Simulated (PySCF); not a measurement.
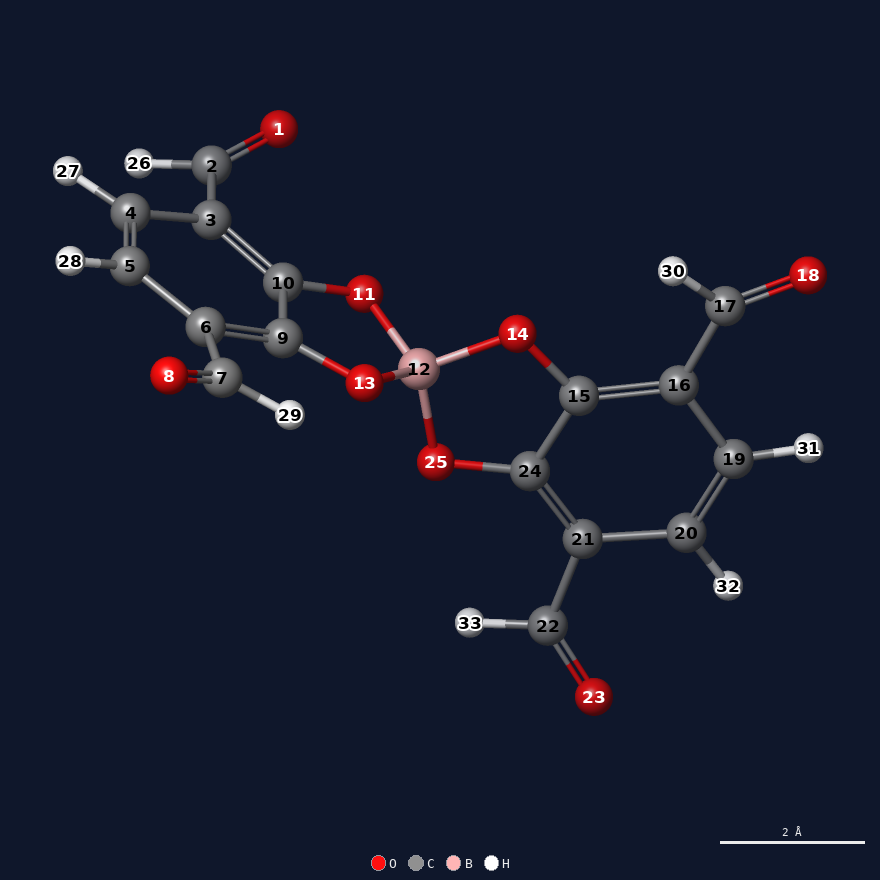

Numbered structure. The species has charge −1 and is a spin singlet. Geometry: a frame of a GFN2-xTB molecular-dynamics simulation, not a minimum.

Give these bond angles: C4–C5–C6, C6–C7–O8, O11–B12–O25, B12–O25–C24, O13–B12–O14, C15–C16–C19, C15–C24–O25, C16–C17–H30, C20–C21–C22, C21–C20–H32, C21–C22–O23, C21–C24–O25.

```
      angle  degrees
   C4–C5–C6    123.2
   C6–C7–O8    125.5
O11–B12–O25    116.4
B12–O25–C24    104.8
O13–B12–O14    107.6
C15–C16–C19    118.4
C15–C24–O25    113.1
C16–C17–H30    107.6
C20–C21–C22    112.5
C21–C20–H32    117.3
C21–C22–O23    126.6
C21–C24–O25    128.7
```

Time and hardware: the calculation behind this (33 atoms in its input) needed 44 s of wall time on one thread of Arm Neoverse V1, with a peak memory of 0.64 GiB. The host was shared with other jobs.
